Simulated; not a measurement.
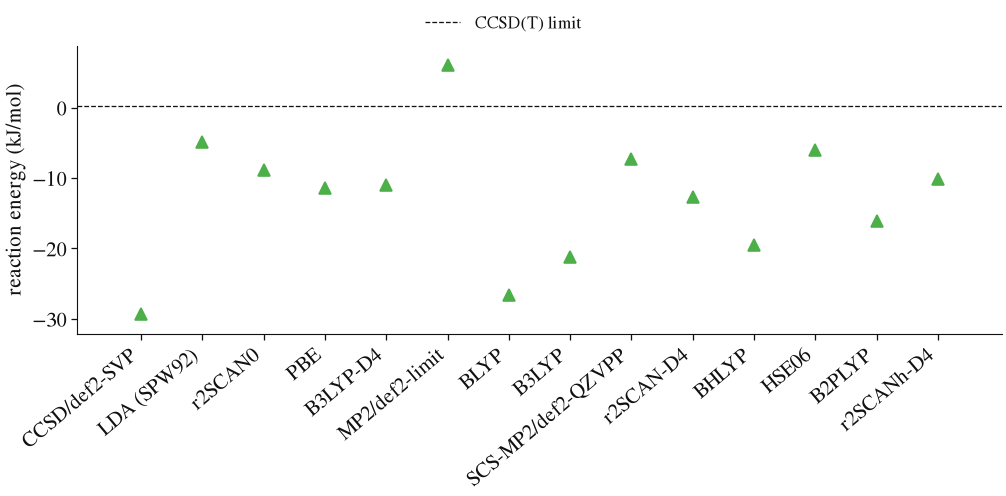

Electronic reaction energy of GaBH₃SCl (B[S][GaH][Cl]) + HF (F) → GaHClF ([F][GaH][Cl]) + BH₃S (BS) (SMILES in brackets) at several levels (functionals in def2-TZVPP unless a basis is named), isolated molecules at PBE0-D4 triple-zeta geometries, minima by their frequencies, no zero-point or thermal terms. The line is frozen-core CCSD(T) at the basis limit (MP2 extrapolated from triple and quadruple zeta, plus CCSD(T) less MP2 in a smaller set). B2PLYP holds a correlation term that converges slowly with the basis, so part of the distance to the limit is basis error. No dispersion term is added to r2SCAN0, PBE, BLYP, B3LYP, BHLYP, HSE06 and B2PLYP. The distance of CCSD/def2-SVP and SCS-MP2/def2-QZVPP to the limit includes basis error. The limit lies 7.3 kJ/mol from CCSD(T)/def2-TZVPP, so the line itself is uncertain by a part of that.

Question: Which level comes closest to the line (CCSD(T) limit), and which misses most?

Answer: Closest LDA (SPW92) (−4.8 kJ/mol), against 0.3 kJ/mol; farthest CCSD/def2-SVP (−29.3 kJ/mol).

Question: Give the values.

Answer:
```tsv
level	kJ/mol	less CCSD(T) limit
CCSD/def2-SVP	−29.3	−29.6
LDA (SPW92)	−4.8	−5.1
r2SCAN0	−8.8	−9.1
PBE	−11.4	−11.7
B3LYP-D4	−11.0	−11.3
MP2/def2-limit	6.0	5.7
BLYP	−26.7	−26.9
B3LYP	−21.2	−21.5
SCS-MP2/def2-QZVPP	−7.4	−7.6
r2SCAN-D4	−12.7	−13.0
BHLYP	−19.6	−19.8
HSE06	−6.0	−6.3
B2PLYP	−16.1	−16.4
r2SCANh-D4	−10.2	−10.5
CCSD(T) limit	0.3	0.0
```

Known limits of this run: no scalar relativity up to krypton; outer-core shells are correlated without core-valence functions, which makes the correlated values less sure; one conformer of each flexible molecule.
